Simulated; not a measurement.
## Random wurtzite alloy of AlN and GaN (72 atoms): geometry optimisation

How does random wurtzite alloy of AlN and GaN (72 atoms) relax, and what do bonds, charges and levels look like afterwards?

Main program and level: unnamed code; Kohn-Sham DFT, PBE, PAW (set soft_2), plane waves.

## 1. The structure

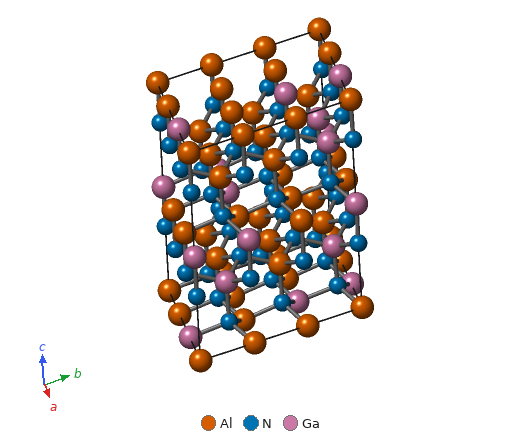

The cell as given, slightly off an axis (aluminium orange, nitrogen blue, gallium pink). Bonds to atoms that aren't drawn are left out. Some periodic images of atoms are drawn too.

The cell holds 72 atoms: 27 Al, 36 N and 9 Ga. Cell: a = 9.394 Å, b = 9.394 Å, c = 10.066 Å, α = 90.0°, β = 90.0°, γ = 120.0°. It derives from AlN (wurtzite) and GaN, repeated 3×3×2. Wurtzite AlN, 3 x 3 x 2 conventional cells, 9 of 36 Al sites given to Ga at random (x = 0.250), lattice by Vegard's rule (a = 3.131 Å, c = 5.033 Å); not relaxed, displaced by a Gaussian of 0.02 Å.

As a file:

```xyz
72
Lattice="9.3939 0.0000 0.0000 -4.6970 8.1354 0.0000 0.0000 0.0000 10.0656" Properties=species:S:1:pos:R:3 pbc="T T T"
Al    0.0067    0.0172    0.0108
N    -0.0149    1.8314    0.6042
Al   -0.0002    1.8074    2.4973
N     9.3558    0.0129    3.1050
Ga    0.0060    0.0132    5.0238
N    -0.0258    1.8261    5.6372
Al   -0.0129    1.8221    7.5211
N     0.0060    0.0386    8.1398
Al    7.8076    2.7367    0.0045
N    -1.6100    4.4928    0.6023
Al   -1.5839    4.5121    2.5012
N     7.8112    2.7218    3.1243
Ga   -1.5700    2.7480    4.9968
N    -1.5699    4.5133    5.6446
Al   -1.5901    4.4915    7.5484
N     7.8161    2.7252    8.1423
Al    6.2354    5.4097   10.0386
N    -3.1278    7.2208    0.5830
Al   -3.1504    7.2349    2.5551
N     6.2421    5.4065    3.1100
Al    6.2188    5.4010    5.0590
N    -3.1269    7.2297    5.6554
Al   -3.1050    7.2414    7.5398
N    -3.1323    5.4535    8.1203
Al    3.1630    0.0086    0.0056
N     3.1544    1.8120    0.5943
Al    3.1296    1.8475    2.4979
N    -1.5853    8.1257    3.1352
Al   -1.5534    8.1195    5.0537
N     3.1487    1.7843    5.6139
Al    3.1403    1.8061    7.5394
N     3.1163    0.0002    8.1703
Al    1.6013    2.7057   10.0595
N     1.5648    4.5418    0.6143
Al    1.5764    4.4932    2.5070
N     1.5594    2.7404    3.1467
Ga    1.5846    2.7304    5.0547
N     1.5849    4.5739    5.6296
Al    1.6055    4.5525    7.5683
N     1.5763    2.7312    8.1187
Al   -0.0345    5.4215   10.0540
N    -0.0010    7.2309    0.6502
Al   -0.0135    7.2091    2.5171
N    -0.0142    5.4224    3.1115
Al   -0.0045    5.4146    5.0355
N    -0.0304    7.2260    5.6487
Ga    0.0065    7.2539    7.5371
N     0.0200    5.4484    8.1417
Ga    6.2817    0.0281    0.0182
N     6.2763    1.8319    0.5681
Ga    6.2766    1.8095    2.4995
N     1.5900    8.1201    3.1355
Al    6.2560    0.0311    5.0595
N     6.2219    1.8374    5.6595
Al    6.3145    1.7943    7.5849
N     6.2635    0.0287    8.1515
Al    4.6895    2.7093   10.0478
N     4.6871    4.5209    0.6240
Al    4.6792    4.5027    2.5076
N     4.7101    2.7058    3.1037
Al    4.6849    2.7061    5.0005
N     4.7008    4.5412    5.6416
Al    4.6791    4.5141    7.5377
N     4.6874    2.6972    8.1644
Ga    3.1214    5.4221    0.0161
N     3.1342    7.2908    0.5980
Ga    3.1290    7.2115    2.5105
N     3.1502    5.4152    3.1145
Al    3.1594    5.3764    5.0619
N     3.1567    7.2249    5.5951
Ga    3.1221    7.2377    7.5364
N     3.1127    5.4155    8.1500
```

Before any run, some limits are plain. The host structure and its lattice constant were typed by rule, without a check against the phase diagram. Sampling is at Γ alone, for a cell whose shortest periodic width is 8 Å.

## 2. Single point at the start

The forces at the start show how far the geometry lies from a minimum of this functional.

Input file input.yaml:

```yaml
crystal:
  lattice:
    - [9.3939, 0.0, 0.0]
    - [-4.69695, 8.13536, 0.0]
    - [0.0, 0.0, 10.0656]
  atoms:
    - { symbol: Al, position: [0.00177, 0.00212, 0.00107] }
    - { symbol: "N", position: [0.11097, 0.22512, 0.06003] }
    - { symbol: Al, position: [0.11106, 0.22216, 0.2481] }
    - { symbol: "N", position: [0.99674, 0.00159, 0.30848] }
    [... 62 atom lines left out ...]
    - { symbol: Ga, position: [0.77631, 0.88644, 0.24941] }
    - { symbol: "N", position: [0.66816, 0.66564, 0.30942] }
    - { symbol: Al, position: [0.66676, 0.66087, 0.50289] }
    - { symbol: "N", position: [0.78008, 0.88808, 0.55586] }
    - { symbol: Ga, position: [0.77718, 0.88966, 0.74873] }
    - { symbol: "N", position: [0.66419, 0.66568, 0.80969] }
kpoints:
  mp_grid: { grid: [1, 1, 1] }
hamiltonian:
  xc: pbe
scf:
  occupations: { method: fixed }
output:
  forces: true
```

Started as:

```sh
$ dft run input.yaml --threads 4 --pin off --max-ram 8192MiB --backend cpu --events-out ev --progress --plain --runs-dir out
```

Numbers of over 12 decimals in the logs are rounded to 6 here.

The log of the run:

```text
Engine: dft, aarch64-unknown-linux-gnu
Pseudopotentials: kind: paw
Pseudopotential: Al, paw, valence charge 3, recommended cutoff 420 eV (normal), Al.paw
Pseudopotential: N, paw, valence charge 5, recommended cutoff 420 eV (normal), N.paw
Pseudopotential: Ga, paw, valence charge 13, recommended cutoff 420 eV (normal), Ga.paw
[... 5 lines on functional and potentials left out ...]
Crystal: 72 atoms, lattice volume = 769.241 Å³
Basis set: ecut = 420 eV, 14937 PW (Γ), exchange–correlation on 128×128×144 points (8 copies of the dense FFT grid, shifted against one another)
Bands: 261, of which v1, the nominal top of the filled ones, is band 189 counted from 1 (188 counted from 0)
Symmetry: 1 space group operations
Space group: P1 (ITA 1), of the structure as read, at distance tolerance 9.2e-5 Å
k-points: 1
[... 7 lines on functional and potentials left out ...]
Initial density: superposition of atomic densities (neutral atoms: chi_scale 0, normalization atom), corrected by the library's trained network
Initial wavefunctions: pseudopotential atomic-orbital guess
Functional: x = pbe(κ = 0.804, μ = 0.219515), c = pbe(β = 0.066725)
SCF iter   1: F=—  HF=-62460.397203 eV  |F-HF|=—  |Δ(HF+E_count)|=         —  Δρ=4.29e-3  dr2=1.54e-1  ethr=1.77e-3  ⟨swp⟩=5.0  Hψ=877  notcnv=0  defer=68
preconditioner: auto → Resta (q_TF=auto, 2.424 Å⁻¹)  ε∞=4.1  [insulator: Δε(μ)=3.512 eV  Ē_g=14.750 eV  n_scr=198 (ndim 8)  ℏωp=26.0 eV  f_vac=0.000  ε∞_Penn≈4.1]
SCF iter   2: F=—  HF=-62460.362251 eV  |F-HF|=—  |Δ(HF+E_count)|=   3.50e-2  Δρ=1.73e-3  dr2=1.67e-2  ethr=4.07e-5  ⟨swp⟩=3.0  Hψ=373  notcnv=0  defer=70
SCF iter   3: F=—  HF=-62460.362617 eV  |F-HF|=—  |Δ(HF+E_count)|=   3.66e-4  Δρ=8.06e-4  dr2=4.31e-3  ethr=4.41e-6  ⟨swp⟩=2.0  Hψ=301  notcnv=0  defer=53
automatic band count: iteration 3 solves 244 bands in place of 261: the levels show a gap, and the empty bands left out lie too high to hold charge; the band table lists the bands solved (type scf.n_extra_bands for more)
SCF iter   4: F=—  HF=-62460.363260 eV  |F-HF|=—  |Δ(HF+E_count)|=   6.43e-4  Δρ=1.95e-4  dr2=2.50e-4  ethr=1.14e-6  ⟨swp⟩=2.0  Hψ=350  notcnv=0  defer=53
SCF iter   5: F=—  HF=-62460.363201 eV  |F-HF|=—  |Δ(HF+E_count)|=   5.84e-5  Δρ=8.16e-5  dr2=3.73e-5  ethr=6.61e-8  ⟨swp⟩=2.0  Hψ=382  notcnv=0  defer=51
SCF iter   6: F=—  HF=-62460.361020 eV  |F-HF|=—  |Δ(HF+E_count)|=   2.18e-3  Δρ=2.48e-5  dr2=4.29e-6  ethr=9.86e-9  ⟨swp⟩=2.0  Hψ=433  notcnv=0  defer=52
SCF iter   7: F=—  HF=-62460.361021 eV  |F-HF|=—  |Δ(HF+E_count)|=   1.18e-6  Δρ=8.79e-6  dr2=5.25e-7  ethr=1.13e-9  ⟨swp⟩=2.0  Hψ=382  notcnv=0  defer=52
SCF iter   8: F=-62460.361021 eV  HF=-62460.361021 eV  |F-HF|=6.98e-9  |Δ(HF+E_count)|=   1.83e-7  Δρ=2.01e-6  dr2=3.22e-8  ethr=2.65e-11  ⟨swp⟩=4.0  Hψ=734  notcnv=0
SCF 1 converged in 8 iterations: F = -62460.361021 eV  dr2 = 3.22e-8
  greatest PAW one-centre occupation: 0.996 electrons in one spin orbital (limit 2), on the Ga atom at site 12 (counted from 0), in its partial waves of l = 2
SCF converged after 8 iterations
Free energy (F): -62460.361021 eV
Harris-Foulkes:  -62460.361021 eV  (|F-HF|=6.98e-9)
Internal energy: -62460.361021 eV  (E = F + TS)
E sigma→0 (E₀):  -62460.361021 eV
Fermi energy:    7.954440 eV
--- Per-component energies (eV) ---
  E_band       = 279.628282
  E_kinetic    = 6548.139185
  E_local      = -30639.105870  (includes V_loc(G=0)·N_el)
  E_nonlocal   = 5763.311264
  E_hartree    = 13650.022546
  E_xc         = -3911.113575
  E_vxc        = -4125.864746  (∫ρ·V_xc dr)
  E_paw        = -35154.514870  (= ΣΔE_a)
  E_vpaw       = -4566.897161  (= ΣTr[D̂ρ^β])
  E_aug_tail   = 0.002633  (compensation charges beyond the density's cutoff)
  E_ewald      = -18717.102334
  E_smearing   = -0.000000  (= −TS)
  E_closure    = -0.000000  (closes the sum)
  Σ components = -62460.361021   (vs F -62460.361021, Δ=0.00e0)
--- Forces (eV/Å), atoms counted from 1 ---
  atom   1  Al     0.24105755     0.01589362    -0.34184888
  atom   2  N      0.46290029     0.10744236    -0.23809518
  atom   3  Al    -0.15174423     0.21604085     0.45489621
  atom   4  N      1.52278132     0.58244294    -0.61219265
  atom   5  Ga     0.08867483    -0.00238333     0.04120376
  atom   6  N      0.45026771     0.13304517     0.64425103
  atom   7  Al     0.27726917     0.09712414     0.50274331
  atom   8  N      0.64131500    -0.00564037     0.42974750
  atom   9  Al     0.54439773    -0.41139135    -0.28383807
  atom  10  N      0.38721946     0.63665589    -0.32975053
  atom  11  Al    -0.01821807     0.35362517     0.39976456
  atom  12  N      1.23823647     0.38542850    -1.37465716
  atom  13  Ga    -0.41986741    -0.65688587     0.66730723
  atom  14  N     -0.10096770     1.32420785     0.24645936
[...]
atom  71  Ga     0.53983703     0.10605355    -0.16577207
  atom  72  N      0.82266659    -0.39743600    -0.44433110
  max |Σ_I F_I| component: 3.27e-4 eV/Å
```

The job ended after 4.7 s (4 threads of Arm Neoverse V1, shared host; peak memory 0.89 GiB).

Numbers from this run:

```yaml
free_energy: -62460.3610 eV
free_energy_per_atom: -867.5050 eV/atom
scf_cycles: 8
r_m_s_force_component: 0.5413 eV/Å
longest_force: 1.89 eV/Å
fermi_energy: 7.954 eV
```

The r.m.s. force component of 0.54 eV/Å sets the starting point.

Length of the force by element:

| element | coordination | atoms | mean length of the force (eV/Å) | spread | least | most |
| --- | --- | --- | --- | --- | --- | --- |
| Al | all | 27 | 0.747 | 0.341 | 0.167 | 1.60 |
| Ga | all | 9 | 0.544 | 0.278 | 0.0978 | 1.03 |
| N | all | 36 | 0.975 | 0.455 | 0.300 | 1.89 |

## 3. Relaxation

The atoms are relaxed in the fixed cell, aiming at the force tolerance of the input.

input.yaml: that of step 2 with these lines changed.

```diff
@@ -15 +15,4 @@
   forces: true
+relax:
+  f_tol: 0.05
+  max_steps: 120
```

The log of the run:

```text
[...]
Crystal: 72 atoms, lattice volume = 769.241 Å³
Basis set: ecut = 420 eV, 14937 PW (Γ), exchange–correlation on 128×128×144 points (8 copies of the dense FFT grid, shifted against one another)
Bands: 261, of which v1, the nominal top of the filled ones, is band 189 counted from 1 (188 counted from 0)
Symmetry: 1 space group operations
[...]
k-points: 1
[...]
SCF iter   1: F=—  HF=-62460.397203 eV  |F-HF|=—  |Δ(HF+E_count)|=         —  Δρ=4.29e-3  dr2=1.54e-1  ethr=1.77e-3  ⟨swp⟩=5.0  Hψ=877  notcnv=0  defer=68
[...]
SCF iter   6: F=-62460.361019 eV  HF=-62460.361020 eV  |F-HF|=4.84e-7  |Δ(HF+E_count)|=   1.77e-5  Δρ=2.37e-5  dr2=4.03e-6  ethr=9.90e-9  ⟨swp⟩=2.0  Hψ=781  notcnv=0
SCF 1 converged in 6 iterations: F = -62460.361019 eV  dr2 = 4.03e-6
[...]
relax step   1: F+E_penalty+E_count = -62460.36101928 eV  Δ(F+E_penalty+E_count) = +0.000e0 eV  max|allowed force component| = 1.577e0 eV/Å  Δτ_max = 0.0000 Å  (6 SCF iters, dr2 threshold 6.25e-5 eV, accepted)
[...]
relax step   2: F+E_penalty+E_count = -62461.41166958 eV  Δ(F+E_penalty+E_count) = -1.051e0 eV  max|allowed force component| = 7.612e-1 eV/Å  Δτ_max = 0.0573 Å  (6 SCF iters, dr2 threshold 1.00e-4 eV, accepted)
[...]
relax step   3: F+E_penalty+E_count = -62461.75910934 eV  Δ(F+E_penalty+E_count) = -3.474e-1 eV  max|allowed force component| = 4.202e-2 eV/Å  Δτ_max = 0.0443 Å  (6 SCF iters, dr2 threshold 3.62e-5 eV, accepted)
[...]
relax step   4: F+E_penalty+E_count = -62461.75911016 eV  Δ(F+E_penalty+E_count) = -8.175e-7 eV  max|allowed force component| = 4.191e-2 eV/Å  Δτ_max = 0.0000 Å  (4 SCF iters, accepted)
SCF converged after 4 iterations
Free energy (F): -62461.759110 eV
[...]
Internal energy: -62461.759110 eV  (E = F + TS)
E sigma→0 (E₀):  -62461.759110 eV
Fermi energy:    7.904503 eV
[...]
--- Forces (eV/Å), atoms counted from 1 ---
  atom   1  Al     0.02728913     0.01772525     0.02025508
  atom   2  N     -0.01212062    -0.01941834    -0.00353159
  atom   3  Al     0.00678078     0.01534101    -0.01416538
  atom   4  N     -0.00230506    -0.00923605     0.01120613
  atom   5  Ga     0.00397325     0.02875636     0.00038520
  atom   6  N      0.00127308    -0.02485964     0.00104434
  atom   7  Al     0.00169534     0.01912675     0.04191204
  atom   8  N     -0.01426709    -0.01467137    -0.00699981
  atom   9  Al     0.00489737     0.00204644    -0.02046176
  atom  10  N     -0.00680988     0.00332214     0.00270199
  atom  11  Al     0.01792678     0.00039456    -0.00293161
  atom  12  N      0.01162293     0.01122691    -0.01376630
  atom  13  Ga     0.01751270    -0.00606676     0.02461825
  atom  14  N     -0.00739244     0.00947478    -0.01119810
[...]
atom  71  Ga     0.00543820     0.00897142     0.00586082
  atom  72  N      0.00759029     0.01479350     0.00139408
  max |Σ_I F_I| component: 1.24e-4 eV/Å
--- Relaxed structure (4 steps of the walk, 4 accepted, 0 SCFs on fresh bases) ---
  F+E_penalty+E_count = -62461.75911016 eV   max|allowed force component| = 4.191e-2 eV/Å
  atoms:
    - { symbol: Al, position: [0.00279274, 0.00119752, 0.000100954] }
    - { symbol: N, position: [0.111429, 0.223263, 0.056884] }
    - { symbol: Al, position: [0.112874, 0.223885, 0.246340] }
    - { symbol: N, position: [1.006976, 0.00431524, 0.304577] }
[...]
- { symbol: N, position: [0.663915, 0.661049, 0.804671] }
```

The job ended after 15 s (4 threads; peak memory 0.88 GiB; 56 s of CPU time).

Relaxation path:

| step | energy less that of the first step (eV) | largest force component (eV/Å) |
| --- | --- | --- |
| 1 | 0.0000 | 1.5772 |
| 2 | -1.0507 | 0.7612 |
| 3 | -1.3981 | 0.0420 |
| 4 | -1.3981 | 0.0419 |

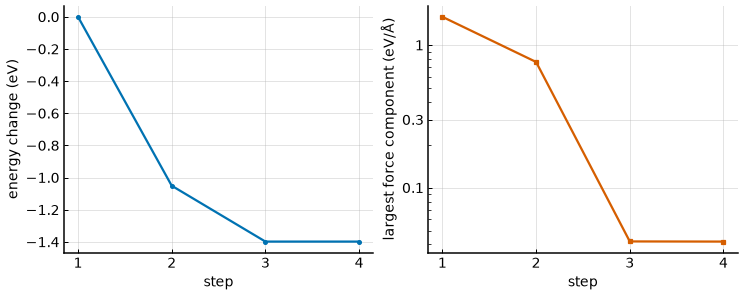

Energy and largest force along the relaxation.

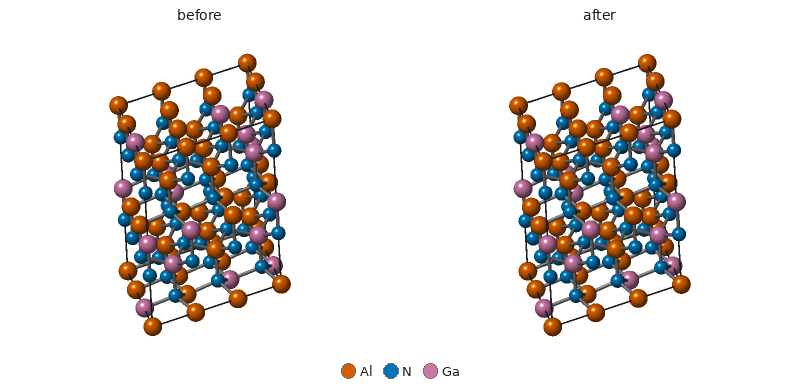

Before and after, at one scale. Bonds to atoms that aren't drawn are left out.

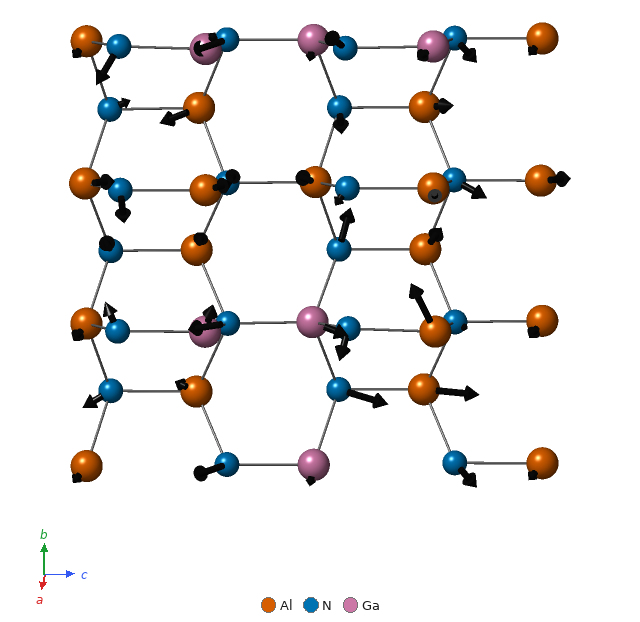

Displacements in the relaxation, exaggerated; the longest in the cell stands for 0.09 Å. Drawn is a slice 4 Å thick, seen along the normal of the bc plane.

The atoms that moved most (Å):

| atom | dx | dy | dz | length |
| --- | --- | --- | --- | --- |
| N4 | 0.083 | 0.022 | -0.039 | 0.095 |
| N36 | 0.002 | -0.029 | -0.088 | 0.093 |
| N46 | 0.021 | 0.005 | -0.083 | 0.086 |
| N60 | -0.060 | 0.030 | 0.047 | 0.082 |
| Al55 | -0.058 | 0.041 | -0.033 | 0.078 |
| N12 | 0.058 | 0.018 | -0.049 | 0.078 |
| N48 | -0.021 | -0.062 | 0.037 | 0.075 |
| Al7 | 0.016 | 0.000 | 0.070 | 0.072 |

The relaxation changed the energy by -19.4 meV/atom, and atoms moved by 0.049 Å r.m.s., 0.095 Å at most.

## 4. Distances and neighbours after relaxation

Bonds before and after, by the cutoffs listed below:

| pair | bonds before | bonds after | mean before (Å) | mean after (Å) | spread before (Å) | spread after (Å) |
| --- | --- | --- | --- | --- | --- | --- |
| N-Al | 108 | 108 | 1.907 | 1.895 | 0.027 | 0.009 |
| N-Ga | 36 | 36 | 1.913 | 1.947 | 0.022 | 0.008 |

Density 4.02 g/cm³, 10.68 Å³ an atom.

g(r), total and by pair (bins of 0.2 Å):

| r (Å) | total | N-N | N-Al | N-Ga | Al-Al | Al-Ga | Ga-Ga |
| --- | --- | --- | --- | --- | --- | --- | --- |
| 1.80 | 2.56 | 0.00 | 6.80 | 0.00 | 0.00 | 0.00 | 0.00 |
| 2.00 | 2.15 | 0.00 | 2.72 | 9.05 | 0.00 | 0.00 | 0.00 |
| 2.20 | 0.00 | 0.00 | 0.00 | 0.00 | 0.00 | 0.00 | 0.00 |
| 2.40 | 0.00 | 0.00 | 0.00 | 0.00 | 0.00 | 0.00 | 0.00 |
| 2.60 | 0.00 | 0.00 | 0.00 | 0.00 | 0.00 | 0.00 | 0.00 |
| 2.80 | 0.00 | 0.00 | 0.00 | 0.00 | 0.00 | 0.00 | 0.00 |
| 3.00 | 2.19 | 4.72 | 0.50 | 0.10 | 4.26 | 2.00 | 1.60 |
| 3.20 | 3.51 | 5.82 | 0.38 | 0.77 | 6.45 | 8.10 | 9.95 |
| 3.40 | 0.00 | 0.00 | 0.00 | 0.00 | 0.00 | 0.00 | 0.00 |
| 3.60 | 2.32 | 0.00 | 4.68 | 4.51 | 0.00 | 0.00 | 0.00 |
| 3.80 | 0.52 | 0.00 | 0.99 | 1.16 | 0.00 | 0.00 | 0.00 |
| 4.00 | 0.00 | 0.00 | 0.00 | 0.00 | 0.00 | 0.00 | 0.00 |
| 4.20 | 0.01 | 0.03 | 0.00 | 0.00 | 0.00 | 0.00 | 0.00 |
| 4.40 | 2.62 | 2.60 | 2.62 | 2.60 | 2.51 | 2.99 | 1.55 |
| 4.60 | 0.00 | 0.00 | 0.00 | 0.00 | 0.00 | 0.00 | 0.00 |
| 4.80 | 1.66 | 0.00 | 3.31 | 3.30 | 0.00 | 0.00 | 0.00 |
| 5.00 | 0.31 | 0.60 | 0.00 | 0.00 | 0.63 | 0.70 | 0.59 |
| 5.20 | 0.02 | 0.07 | 0.00 | 0.00 | 0.03 | 0.00 | 0.00 |
| 5.40 | 2.60 | 5.18 | 0.00 | 0.00 | 5.04 | 5.76 | 3.64 |
| 5.60 | 0.14 | 0.05 | 0.20 | 0.41 | 0.00 | 0.00 | 0.00 |
| 5.80 | 1.40 | 0.74 | 2.32 | 2.19 | 0.27 | 0.33 | 0.00 |
| 6.00 | 1.46 | 2.16 | 0.53 | 0.46 | 2.65 | 2.54 | 3.00 |
| 6.20 | 1.19 | 1.01 | 1.23 | 1.21 | 1.28 | 1.35 | 1.17 |
| 6.40 | 0.33 | 0.29 | 0.41 | 0.81 | 0.00 | 0.00 | 0.00 |
| 6.60 | 1.74 | 0.00 | 3.63 | 3.08 | 0.00 | 0.00 | 0.00 |
| 6.80 | 0.12 | 0.00 | 0.19 | 0.37 | 0.00 | 0.00 | 0.00 |
| 7.00 | 1.65 | 2.09 | 1.21 | 1.20 | 1.99 | 2.38 | 1.25 |
| 7.20 | 0.22 | 0.03 | 0.41 | 0.49 | 0.00 | 0.00 | 0.00 |

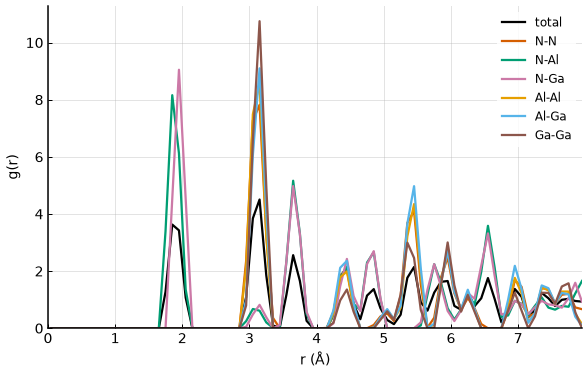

Pair distribution functions, lightly smoothed.

Bonds by pair of elements; cutoffs follow the first minimum of g(r), held within bounds set by covalent radii, and pairs that aren't listed don't count as bonded:

| pair A-B | cutoff (Å) | bonds | mean length (Å) | spread (Å) | shortest (Å) | B about A | A about B |
| --- | --- | --- | --- | --- | --- | --- | --- |
| N-Al | 2.33 | 108 | 1.90 | 0.009 | 1.88 | 3 | 4 |
| N-Ga | 2.38 | 36 | 1.95 | 0.008 | 1.94 | 1 | 4 |

How many atoms have how many bonded neighbours:

| element | mean | 4 |
| --- | --- | --- |
| Al | 4 | 27 |
| Ga | 4 | 9 |
| N | 4 | 36 |

Bond angles (no mean is given where the spread exceeds 20°):

| angle | count | mean (°) | spread (°) |
| --- | --- | --- | --- |
| N-Al-N | 162 | 110 | 1.7 |
| Al-N-Al | 123 | 110 | 1.6 |
| Al-N-Ga | 78 | 109 | 1.5 |
| N-Ga-N | 54 | 110 | 1.5 |
| Ga-N-Ga | 15 | 107 | 1.5 |

Rings of the network by King's shortest-path rule, up to 12 atoms, one path for each pair of neighbours; H, halogens, alkali and alkaline-earth atoms are left out, and the last column divides by all other atoms, bonded or not:

| ring size (atoms) | rings | per network atom |
| --- | --- | --- |
| 6 | 141 | 1.96 |

With the cutoffs above, all Al atoms have 4, all Ga atoms have 4 and all N atoms have 4 bonded neighbours. The N-Al-N angle averages 110° with a spread of 1.7°. All rings counted have 6 atoms.

[end of part 1 of 2]

[Logs are printed without paths, hosts, clocks, repeated set-up lines and the standing remarks that a program may print on its own settings, such as how far it seeks lower states.]

[Hosts, paths, dates, database ids (printed as entryN), source tags and the programs' standing remarks are cut or masked in the printed files.]
